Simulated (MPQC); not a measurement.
**CH5FSi (SMILES C[SiH2]F) at MP2/6-31G(d) (spherical functions)**

What is the energy difference between two shapes of CH5FSi at MP2/6-31G* (spherical functions)? 

The results are computed with MPQC 2.3.1.

9 further runs of the same task are left out: 5 that didn't finish, 4 set aside as unsound or not needed.

## (1) The structure to begin with

CH5FSi has 8 atoms, charge 0, and is taken as a singlet. As SMILES, `C[SiH2]F`. The shape is that of a PBE0-D4/def2-TZVP optimisation.

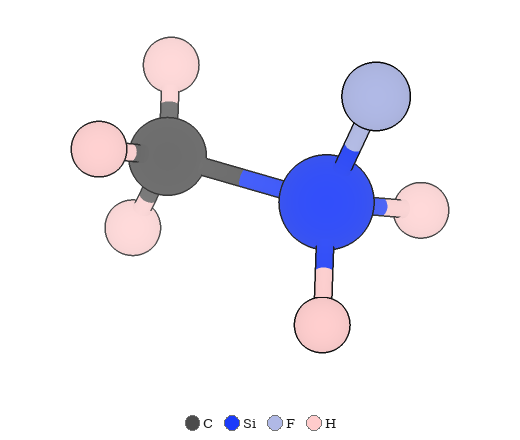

Viewed from a chosen angle; carbon dark grey, silicon blue, fluorine light blue, hydrogen pink.

## (2) Energy and gradient at MP2/6-31G(d) (spherical functions)

run.in reads:

```
molecule<Molecule>: (
  symmetry = auto
  unit = angstrom
  { atoms geometry } = {
    C  [ -0.521400       0.700300      -0.437000 ]
    Si [ 0.448400      -0.642000       0.395200 ]
    F  [ 1.946500      -0.649600      -0.178800 ]
    H  [ -0.562400       0.542500      -1.517100 ]
    H  [ -1.546700       0.713200      -0.056500 ]
    H  [ -0.077200       1.680300      -0.248400 ]
    H  [ 0.538700      -0.420800       1.860700 ]
    H  [ -0.133700      -1.981200       0.126000 ]
  }
)
basis<GaussianBasisSet>: (
  name = "6-31G*"
  molecule = $:molecule
  puream = yes
)
mpqc: (
  checkpoint = no
  savestate = no
  restart = no
  do_energy = yes
  do_gradient = yes
  optimize = no
  mole<MBPT2>: (
    molecule = $:molecule
    basis = $:basis
    memory = 1000000000
    method = mp
    nfzc = 7
    reference<CLHF>: (
      molecule = $:molecule
      basis = $:basis
      total_charge = 0
      memory = 1000000000
      print_evals = yes
      maxiter = 80
      guess_wavefunction<CLHF>: (
        molecule = $:molecule
        total_charge = 0
        memory = 1000000000
        value_accuracy = 1e-3
        basis<GaussianBasisSet>: (
          name = "STO-2G"
          molecule = $:molecule
        )
      )
    )
  )
)
```

Command:

```sh
mpqc -o run.out run.in
```

The program printed:

```text
MPQC: Massively Parallel Quantum Chemistry
[...]
      CLSCF::init: total charge = 0
[...]
      nbasis = 24
[...]
      iter     1 energy = -411.1754419981 delta = 4.21248e-01
[...]
  LUMO is    18   A =   0.154971
  total scf energy = -429.1971496290
[...]
  MP2 correlation energy [au]:         -0.380959462660
  MP2 energy [au]:                   -429.578109091645
[...]
Value of the MolecularEnergy: -429.5781090916
  Gradient of the MolecularEnergy:
      1    0.0022995160
      2   -0.0014438576
      3    0.0003576497
      4    0.0082882387
      5    0.0047544311
      6   -0.0074620668
      7   -0.0148049287
      8   -0.0001789201
      9    0.0058811452
     10    0.0003177953
     11   -0.0005921258
     12    0.0006042139
[...]
        symmetry = c1
[...]
```

Run time: 11 s. Hardware: 1 thread of Intel Xeon Platinum 8259CL at 2.50GHz (Skylake/Cascade Lake), shared host; peak memory 0.21 GiB.

## (3) The distorted shape

input.in reads:

```
molecule<Molecule>: (
    symmetry = auto
    unit = angstrom
    { atoms geometry } = {
        C  [ -0.542162 0.712787 -0.459350 ]
        Si [ 0.441628 -0.642691 0.388737 ]
        F  [ 1.950918 -0.626192 -0.181462 ]
        H  [ -0.583174 0.556585 -1.509232 ]
        H  [ -1.567609 0.694197 -0.103435 ]
        H  [ -0.052015 1.690895 -0.255627 ]
        H  [ 0.564799 -0.388629 1.865827 ]
        H  [ -0.147725 -1.973876 0.152085 ]
    }
)
basis<GaussianBasisSet>: (
    name = "6-31G*"
    molecule = $:molecule
    puream = yes
)
mpqc: (
    checkpoint = no
    savestate = no
    restart = no
    do_energy = yes
    do_gradient = yes
    optimize = no
    mole<MBPT2>: (
        molecule = $:molecule
        basis = $:basis
        memory = 1000000000
        method = mp
        nfzc = 7
        reference<CLHF>: (
            molecule = $:molecule
            basis = $:basis
            total_charge = 0
            memory = 1000000000
            print_evals = yes
            maxiter = 80
            guess_wavefunction<CLHF>: (
                molecule = $:molecule
                total_charge = 0
                memory = 1000000000
                value_accuracy = 1e-3
                basis<GaussianBasisSet>: (
                    name = "STO-2G"
                    molecule = $:molecule
                )
            )
        )
    )
)
```

Command:

```sh
mpqc -o input.out input.in
```

The program printed:

```text
MPQC: Massively Parallel Quantum Chemistry
[...]
      CLSCF::init: total charge = 0
[...]
      nbasis = 24
[...]
      iter     1 energy = -411.1736577571 delta = 4.21119e-01
[...]
  LUMO is    18   A =   0.152924
  total scf energy = -429.1954084500
[...]
  MP2 correlation energy [au]:         -0.381165868062
  MP2 energy [au]:                   -429.576574318077
[...]
Value of the MolecularEnergy: -429.5765743181
  Gradient of the MolecularEnergy:
      1   -0.0145483915
      2   -0.0034876936
      3   -0.0233494575
      4    0.0037815900
      5   -0.0085008324
      6   -0.0102887846
      7   -0.0078918424
      8    0.0016749424
      9    0.0051527640
     10   -0.0016407739
     11    0.0020782689
     12    0.0231470210
[...]
        symmetry = c1
[...]
```

Wall time 11 s (1 thread of Intel Xeon Platinum 8259CL at 2.50GHz (Skylake/Cascade Lake), shared host); peak memory 0.21 GiB.

## (4) Results

At MP2/6-31G* (spherical functions), 7 core orbitals frozen:

| quantity | value |
| --- | --- |
| first shape: total energy | -429.57811 Eh |
| first shape: HOMO energy (Hartree–Fock orbitals) | -12.58 eV |
| first shape: LUMO energy (Hartree–Fock orbitals) | 4.22 eV |
| first shape: HOMO–LUMO gap (Hartree–Fock orbitals) | 16.80 eV |
| first shape: correlation energy (7 core orbitals frozen) | -381.0 mEh |
| first shape: largest force on an atom | 0.819 eV/Å |
| distorted shape: total energy | -429.57657 Eh |
| distorted shape: HOMO energy (Hartree–Fock orbitals) | -12.43 eV |
| distorted shape: LUMO energy (Hartree–Fock orbitals) | 4.16 eV |
| distorted shape: HOMO–LUMO gap (Hartree–Fock orbitals) | 16.59 eV |
| distorted shape: correlation energy (7 core orbitals frozen) | -381.2 mEh |
| distorted shape: largest force on an atom | 1.426 eV/Å |
| energy change with the atoms displaced | 0.042 eV |

What this shows: With the atoms displaced the energy rises by 0.04 eV (4.0 kJ/mol). The first shape isn't relaxed at this level, so the change isn't measured from a minimum. The largest force (first shape) is 0.82 eV/Å: the shape isn't a stationary point for this species at this level.
